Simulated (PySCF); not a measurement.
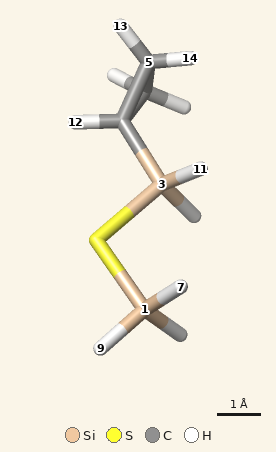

This is the input geometry for a relaxation of C3H10SSi2. A stick model, seen from a free direction.

The start comes from GFN2-xTB.

Level of theory: PySCF 2.14.0, density-fitted response routines, PBE0-D3(BJ)/def2-SVP geometry optimisation, gas phase.

```xyz
16

Si    3.6055    0.1779   -0.3546
S     1.8358    1.0870    0.4318
Si    0.2893   -0.3009   -0.1215
C    -1.3042    0.4768    0.4807
C    -2.5651    0.2927   -0.3198
C    -2.4128   -0.4064    0.9852
H     3.4720    0.0854   -1.8034
H     3.7408   -1.1514    0.2275
H     4.6590    1.0868    0.0569
H     0.5785   -1.5836    0.5212
H     0.3200   -0.4744   -1.5743
H    -1.2053    1.4325    0.9818
H    -3.2546    1.1215   -0.3843
H    -2.5138   -0.2971   -1.2228
H    -2.2562   -1.4746    0.9758
H    -2.9965   -0.0634    1.8266
```

Where does the relaxation end?

The largest moves after the best rigid fit, 0.10 Å, are those of S2 and H9. By element the largest moves are H 0.10 Å, S 0.10 Å, Si 0.07 Å, C 0.02 Å. Some distances before and after: Si1–H9 1.451 → 1.490 Å, Si1–H7 1.458 → 1.494 Å, Si3–H10 1.464 → 1.497 Å, C5–H13 1.080 → 1.093 Å. Among the angles between lasting bonds that change: Si1–S2–Si3 103.1° → 99.5°, H7–Si1–H9 112.8° → 109.9°, S2–Si1–H9 103.3° → 106.2°. Over 3 geometry steps the energy falls by 0.122 eV. Largest force component: 0.96 eV/Å at the start, 0.012 eV/Å at the end. The run took roughly 30 core-seconds on a shared host.

History of the run:

```json
{"step": "0", "E − E(0), eV": "0.0000", "largest force component, eV/Å": "0.9643"}
{"step": "1", "E − E(0), eV": "-0.1178", "largest force component, eV/Å": "0.1957"}
{"step": "2", "E − E(0), eV": "-0.1219", "largest force component, eV/Å": "0.0654"}
{"step": "3", "E − E(0), eV": "-0.1221", "largest force component, eV/Å": "0.0122"}
```

Final geometry:

```xyz
16

Si    3.5614    0.1894   -0.3479
S     1.8456    1.1486    0.5155
Si    0.3175   -0.2503   -0.0802
C    -1.3121    0.4694    0.4805
C    -2.5698    0.2754   -0.3333
C    -2.4285   -0.4168    0.9799
H     3.4319    0.0884   -1.8326
H     3.7475   -1.1847    0.2080
H     4.7342    1.0399    0.0011
H     0.5816   -1.5853    0.5440
H     0.3597   -0.4423   -1.5647
H    -1.2203    1.4393    0.9822
H    -3.2605    1.1197   -0.4075
H    -2.5079   -0.3248   -1.2467
H    -2.2679   -1.4997    0.9822
H    -3.0200   -0.0574    1.8262
```

The end point in the same view:

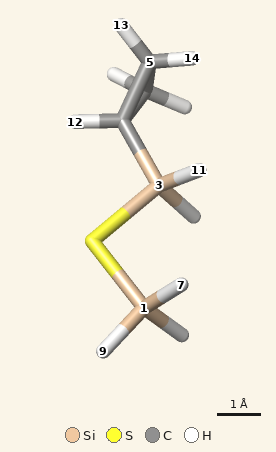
